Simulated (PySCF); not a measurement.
# NH3: NMR shifts at several levels of theory

How much do the NMR shifts of NH3 (`N`) depend on the level of theory, and what does each level cost?

The runs use PySCF 2.14.0, with density-fitted response routines of our own; the level of theory stands in each step. All values are computed, except where a source is named. Atoms are numbered from 0 throughout.

## Step 1: Starting geometry

4 atoms, charge 0, multiplicity 1; geometry from: PBE0-D3(BJ)/def2-SVP.

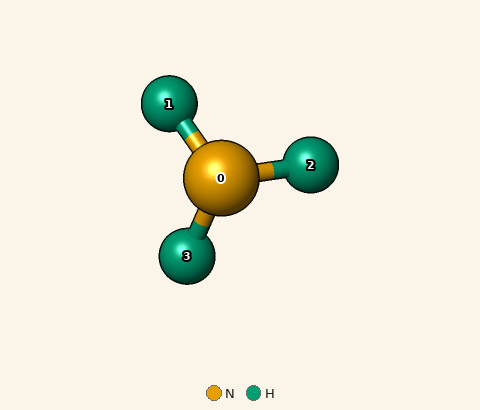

The starting geometry (nitrogen amber, hydrogen teal), atoms numbered.

## Step 2: NMR shieldings: OPBE/pcSseg-1

The job: settings as JSON, then the geometry in Å.

```
{"job": {"kind": "nmr", "xc": "OPBE", "basis": "pcSseg-1", "pop": false}, "charge": 0, "multiplicity": 1}
N      0.004882    -0.004355     0.303073
H      0.078569    -0.931059    -0.115780
H     -0.849338     0.398106    -0.081591
H      0.765859     0.537376    -0.105697
```

With the program's defaults for keys left out, this is: GIAO OPBE/pcSseg-1 NMR shielding, non-relativistic, gas phase.

Output:

```text
coarse grid: 2928 points
cycle   1  E = -56.4852517489  dE = -6.635e-02  |g| = 4.393e-01  |ddm| = 1.430e+00
cycle   2  E = -56.4163142380  dE =  6.894e-02  |g| = 7.079e-01  |ddm| = 8.018e-01
cycle   3  E = -56.5283665528  dE = -1.121e-01  |g| = 2.193e-02  |ddm| = 5.152e-01
cycle   4  E = -56.5284582163  dE = -9.166e-05  |g| = 3.235e-03  |ddm| = 1.644e-02
cycle   5  E = -56.5284602092  dE = -1.993e-06  |g| = 2.826e-04  |ddm| = 2.359e-03
final grid: 27112 points
cycle   6  E = -56.5250387002  dE = -3.076e-05  |g| = 6.158e-03  |ddm| = 1.446e-02
cycle   7  E = -56.5250259342  dE =  1.277e-05  |g| = 1.004e-02  |ddm| = 1.051e-02
cycle   8  E = -56.5250470696  dE = -2.114e-05  |g| = 2.965e-04  |ddm| = 6.219e-03
cycle   9  E = -56.5250470854  dE = -1.582e-08  |g| = 4.735e-05  |ddm| = 2.117e-04
cycle  10  E = -56.5250470859  dE = -4.927e-10  |g| = 3.033e-06  |ddm| = 3.353e-05
converged SCF energy = -56.5250470859

GIAO shielding tensors (ppm)
atom      isotropic    diamagn.    paramagn.     s11        s22        s33       span
  0 N      264.089     311.383     -47.294    227.624    282.320    282.323     54.699
  1 H       31.767      30.627       1.140     26.192     27.046     42.063     15.871
  2 H       31.767      30.627       1.140     26.192     27.046     42.063     15.871
  3 H       31.767      30.627       1.140     26.192     27.046     42.063     15.871
```

Wall time 0.6 s (1 thread, shared host).

The references, computed at this level on geometries of the same kind, shield at (ppm): 1H TMS 31.23, 15N NH3 264.1. Their shielding less the atom's gives the shift. The references are single molecules in the gas phase, so shifts against H2O, NH3, PH3, H3PO4 or CFCl3 are not on the usual liquid scales and can be off by tens of ppm. This molecule is itself the reference for 15N, where its shift is zero by definition. Atoms listed in one row are averaged.

| atoms | environment | σ (ppm) | δ (ppm) |
| --- | --- | --- | --- |
| H1, H2, H3 | hydrogen on a nitrogen | 31.77 | -0.54 |
| N0 | nitrogen bonded to 3 H | 264.1 | 0.0 |

## Step 3: NMR shieldings: B97-D/pcSseg-1

The job: settings as JSON, then the geometry in Å.

```
{"job": {"kind": "nmr", "xc": "B97-D", "basis": "pcSseg-1", "pop": false}, "charge": 0, "multiplicity": 1}
N      0.004882    -0.004355     0.303073
H      0.078569    -0.931059    -0.115780
H     -0.849338     0.398106    -0.081591
H      0.765859     0.537376    -0.105697
```

Level: GIAO B97-D/pcSseg-1 NMR shielding, non-relativistic, gas phase.

Output:

```text
coarse grid: 2928 points
cycle   1  E = -56.4689171414  dE = -5.748e-02  |g| = 4.541e-01  |ddm| = 1.433e+00
cycle   2  E = -56.3891052145  dE =  7.981e-02  |g| = 7.494e-01  |ddm| = 8.045e-01
cycle   3  E = -56.5142639542  dE = -1.252e-01  |g| = 2.295e-02  |ddm| = 5.291e-01
cycle   4  E = -56.5143725557  dE = -1.086e-04  |g| = 3.365e-03  |ddm| = 1.823e-02
cycle   5  E = -56.5143745620  dE = -2.006e-06  |g| = 4.167e-04  |ddm| = 2.314e-03
final grid: 27112 points
cycle   6  E = -56.5151369062  dE = -1.476e-05  |g| = 5.462e-03  |ddm| = 8.113e-03
cycle   7  E = -56.5151264746  dE =  1.043e-05  |g| = 8.871e-03  |ddm| = 8.349e-03
cycle   8  E = -56.5151426609  dE = -1.619e-05  |g| = 2.455e-04  |ddm| = 5.431e-03
cycle   9  E = -56.5151426739  dE = -1.295e-08  |g| = 2.548e-05  |ddm| = 1.655e-04
cycle  10  E = -56.5151426740  dE = -1.401e-10  |g| = 1.324e-06  |ddm| = 1.841e-05
converged SCF energy = -56.5151426740

GIAO shielding tensors (ppm)
atom      isotropic    diamagn.    paramagn.     s11        s22        s33       span
  0 N      260.848     310.736     -49.889    222.599    279.970    279.974     57.374
  1 H       31.851      30.676       1.175     26.351     27.246     41.956     15.604
  2 H       31.851      30.676       1.175     26.351     27.246     41.956     15.604
  3 H       31.851      30.676       1.175     26.351     27.246     41.955     15.604
```

Run time: 0.7 s. Hardware: 1 thread, shared host.

This run: δ N0 0.0, H1 -0.44 ppm (means over like atoms).

## Step 4: Shielding tensors: BHandHLYP/pcSseg-1

The job: settings as JSON, then the geometry in Å.

```
{"job": {"kind": "nmr", "xc": "BHandHLYP", "basis": "pcSseg-1", "pop": false}, "charge": 0, "multiplicity": 1}
N      0.004882    -0.004355     0.303073
H      0.078569    -0.931059    -0.115780
H     -0.849338     0.398106    -0.081591
H      0.765859     0.537376    -0.105697
```

Method: GIAO BHandHLYP/pcSseg-1 NMR shielding, non-relativistic, gas phase.

Output:

```text
coarse grid: 2928 points
cycle   1  E = -56.4867811610  dE = -1.170e-01  |g| = 3.071e-01  |ddm| = 1.401e+00
cycle   2  E = -56.4923209330  dE = -5.540e-03  |g| = 2.757e-01  |ddm| = 3.394e-01
cycle   3  E = -56.5075094016  dE = -1.519e-02  |g| = 1.994e-02  |ddm| = 1.610e-01
cycle   4  E = -56.5075880303  dE = -7.863e-05  |g| = 2.674e-03  |ddm| = 1.147e-02
cycle   5  E = -56.5075900597  dE = -2.029e-06  |g| = 2.413e-04  |ddm| = 2.605e-03
final grid: 27112 points
cycle   6  E = -56.5101376237  dE = -2.502e-06  |g| = 2.367e-03  |ddm| = 3.836e-03
cycle   7  E = -56.5101376860  dE = -6.233e-08  |g| = 2.340e-03  |ddm| = 2.567e-03
cycle   8  E = -56.5101387629  dE = -1.077e-06  |g| = 4.555e-05  |ddm| = 1.272e-03
cycle   9  E = -56.5101387640  dE = -1.163e-09  |g| = 6.445e-06  |ddm| = 6.929e-05
cycle  10  E = -56.5101387640  dE = -2.740e-11  |g| = 1.690e-06  |ddm| = 1.245e-05
converged SCF energy = -56.5101387640

GIAO shielding tensors (ppm)
atom      isotropic    diamagn.    paramagn.     s11        s22        s33       span
  0 N      265.029     311.842     -46.813    228.842    283.121    283.124     54.283
  1 H       31.570      30.585       0.985     25.802     26.627     42.281     16.479
  2 H       31.570      30.585       0.984     25.802     26.627     42.281     16.479
  3 H       31.570      30.585       0.985     25.802     26.627     42.281     16.479
```

It took 0.5 s on 1 thread, shared host.

This run: δ N0 0.0, H1 -0.13 ppm (means over like atoms).

## Step 5: NMR shieldings: LC-wPBE/pcSseg-1

The job: settings as JSON, then the geometry in Å.

```
{"job": {"kind": "nmr", "xc": "LC-wPBE", "basis": "pcSseg-1", "pop": false}, "charge": 0, "multiplicity": 1}
N      0.004882    -0.004355     0.303073
H      0.078569    -0.931059    -0.115780
H     -0.849338     0.398106    -0.081591
H      0.765859     0.537376    -0.105697
```

Method: GIAO LC-wPBE/pcSseg-1 NMR shielding, non-relativistic, gas phase.

Output:

```text
coarse grid: 2928 points
cycle   1  E = -56.4911289823  dE = -1.380e-01  |g| = 3.212e-01  |ddm| = 1.394e+00
cycle   2  E = -56.5033624476  dE = -1.223e-02  |g| = 2.431e-01  |ddm| = 3.140e-01
cycle   3  E = -56.5142835621  dE = -1.092e-02  |g| = 2.391e-02  |ddm| = 1.273e-01
cycle   4  E = -56.5143983933  dE = -1.148e-04  |g| = 4.107e-03  |ddm| = 1.370e-02
cycle   5  E = -56.5144050382  dE = -6.645e-06  |g| = 4.049e-04  |ddm| = 5.130e-03
final grid: 27112 points
cycle   6  E = -56.5180003961  dE = -7.473e-06  |g| = 4.480e-03  |ddm| = 7.455e-03
cycle   7  E = -56.5180034164  dE = -3.020e-06  |g| = 3.963e-03  |ddm| = 4.209e-03
cycle   8  E = -56.5180053444  dE = -1.928e-06  |g| = 1.230e-04  |ddm| = 1.905e-03
cycle   9  E = -56.5180053568  dE = -1.236e-08  |g| = 3.148e-05  |ddm| = 2.667e-04
cycle  10  E = -56.5180053581  dE = -1.339e-09  |g| = 8.936e-06  |ddm| = 1.189e-04
cycle  11  E = -56.5180053582  dE = -9.028e-11  |g| = 1.281e-06  |ddm| = 3.717e-05
converged SCF energy = -56.5180053582

GIAO shielding tensors (ppm)
atom      isotropic    diamagn.    paramagn.     s11        s22        s33       span
  0 N      267.733     312.317     -44.584    232.186    285.505    285.508     53.321
  1 H       31.573      30.679       0.893     25.789     26.685     42.244     16.455
  2 H       31.573      30.679       0.893     25.789     26.685     42.244     16.455
  3 H       31.573      30.679       0.893     25.789     26.685     42.244     16.455
```

It took 0.7 s on 1 thread, shared host.

Key values: δ N0 0.0, H1 -0.25 ppm (means over like atoms).

## Step 6: Shielding tensors: LDA/pcSseg-2

The job: settings as JSON, then the geometry in Å.

```
{"job": {"kind": "nmr", "xc": "LDA", "basis": "pcSseg-2", "pop": false}, "charge": 0, "multiplicity": 1}
N      0.004882    -0.004355     0.303073
H      0.078569    -0.931059    -0.115780
H     -0.849338     0.398106    -0.081591
H      0.765859     0.537376    -0.105697
```

Method: GIAO LDA/pcSseg-2 NMR shielding, non-relativistic, gas phase.

Output:

```text
coarse grid: 2928 points
cycle   1  E = -56.0514662996  dE = -6.542e-02  |g| = 4.927e-01  |ddm| = 1.092e+00
cycle   2  E = -55.9018719293  dE =  1.496e-01  |g| = 9.487e-01  |ddm| = 9.130e-01
cycle   3  E = -56.1048619424  dE = -2.030e-01  |g| = 2.342e-02  |ddm| = 6.421e-01
cycle   4  E = -56.1049842087  dE = -1.223e-04  |g| = 6.460e-03  |ddm| = 1.931e-02
cycle   5  E = -56.1049920471  dE = -7.838e-06  |g| = 7.363e-04  |ddm| = 8.101e-03
final grid: 27112 points
cycle   6  E = -56.1042420054  dE = -2.356e-05  |g| = 3.302e-03  |ddm| = 1.055e-02
cycle   7  E = -56.1042370433  dE =  4.962e-06  |g| = 5.911e-03  |ddm| = 3.827e-03
cycle   8  E = -56.1042440526  dE = -7.009e-06  |g| = 3.496e-04  |ddm| = 2.919e-03
cycle   9  E = -56.1042440747  dE = -2.209e-08  |g| = 2.706e-05  |ddm| = 3.238e-04
cycle  10  E = -56.1042440748  dE = -1.791e-10  |g| = 2.692e-06  |ddm| = 4.011e-05
converged SCF energy = -56.1042440748

GIAO shielding tensors (ppm)
atom      isotropic    diamagn.    paramagn.     s11        s22        s33       span
  0 N      266.675     316.109     -49.433    232.688    283.668    283.670     50.983
  1 H       31.269      31.139       0.130     25.614     26.180     42.014     16.400
  2 H       31.269      31.139       0.130     25.614     26.180     42.014     16.400
  3 H       31.269      31.139       0.130     25.614     26.180     42.014     16.400
```

Run time: 1.1 s. Hardware: 1 thread, shared host.

In short: δ N0 0.0, H1 -0.50 ppm (means over like atoms).

## Step 7: NMR shieldings: BLYP/pcSseg-2

The job: settings as JSON, then the geometry in Å.

```
{"job": {"kind": "nmr", "xc": "BLYP", "basis": "pcSseg-2", "pop": false}, "charge": 0, "multiplicity": 1}
N      0.004882    -0.004355     0.303073
H      0.078569    -0.931059    -0.115780
H     -0.849338     0.398106    -0.081591
H      0.765859     0.537376    -0.105697
```

Level: GIAO BLYP/pcSseg-2 NMR shielding, non-relativistic, gas phase.

Output:

```text
coarse grid: 2928 points
cycle   1  E = -56.5064133153  dE = -5.945e-02  |g| = 5.002e-01  |ddm| = 1.073e+00
cycle   2  E = -56.3431696293  dE =  1.632e-01  |g| = 9.730e-01  |ddm| = 9.480e-01
cycle   3  E = -56.5610326181  dE = -2.179e-01  |g| = 2.509e-02  |ddm| = 6.768e-01
cycle   4  E = -56.5611782351  dE = -1.456e-04  |g| = 6.601e-03  |ddm| = 2.052e-02
cycle   5  E = -56.5611864722  dE = -8.237e-06  |g| = 6.572e-04  |ddm| = 7.730e-03
final grid: 27112 points
cycle   6  E = -56.5632644444  dE = -2.328e-05  |g| = 6.295e-03  |ddm| = 1.146e-02
cycle   7  E = -56.5632436968  dE =  2.075e-05  |g| = 1.182e-02  |ddm| = 8.223e-03
cycle   8  E = -56.5632721744  dE = -2.848e-05  |g| = 3.158e-04  |ddm| = 5.985e-03
cycle   9  E = -56.5632721932  dE = -1.881e-08  |g| = 3.959e-05  |ddm| = 3.262e-04
cycle  10  E = -56.5632721936  dE = -3.353e-10  |g| = 6.109e-06  |ddm| = 5.326e-05
converged SCF energy = -56.5632721936

GIAO shielding tensors (ppm)
atom      isotropic    diamagn.    paramagn.     s11        s22        s33       span
  0 N      257.547     313.259     -55.711    223.078    274.781    274.783     51.706
  1 H       31.726      31.429       0.297     26.306     27.045     41.828     15.522
  2 H       31.726      31.430       0.296     26.306     27.044     41.828     15.522
  3 H       31.726      31.430       0.296     26.306     27.045     41.828     15.522
```

It took 1.4 s on 1 thread, shared host.

This run: δ N0 0.0, H1 -0.35 ppm (means over like atoms).

[end of part 1 of 2]
